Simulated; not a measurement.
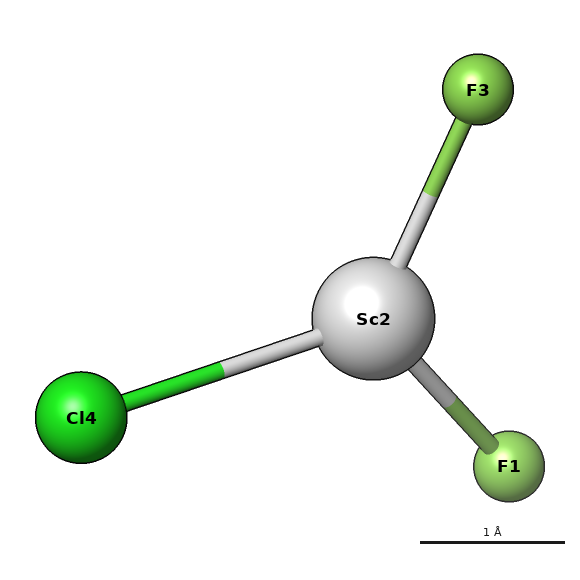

Figure made from data computed with an electronic-structure code.

The atoms are numbered. Charge +1, doublet. Geometry: the geometry of the neutral molecule.

What are the angles F1–Sc2–F3, F1–Sc2–Cl4?

```csv
angle,degrees
F1–Sc2–F3,117.7
F1–Sc2–Cl4,121.1
```

Time and hardware: the PBE-D4/def2-TZVPP run behind this (4 atoms in its input) took 19 s (wall time) on 2 threads (processor not recorded). The program was a development build.
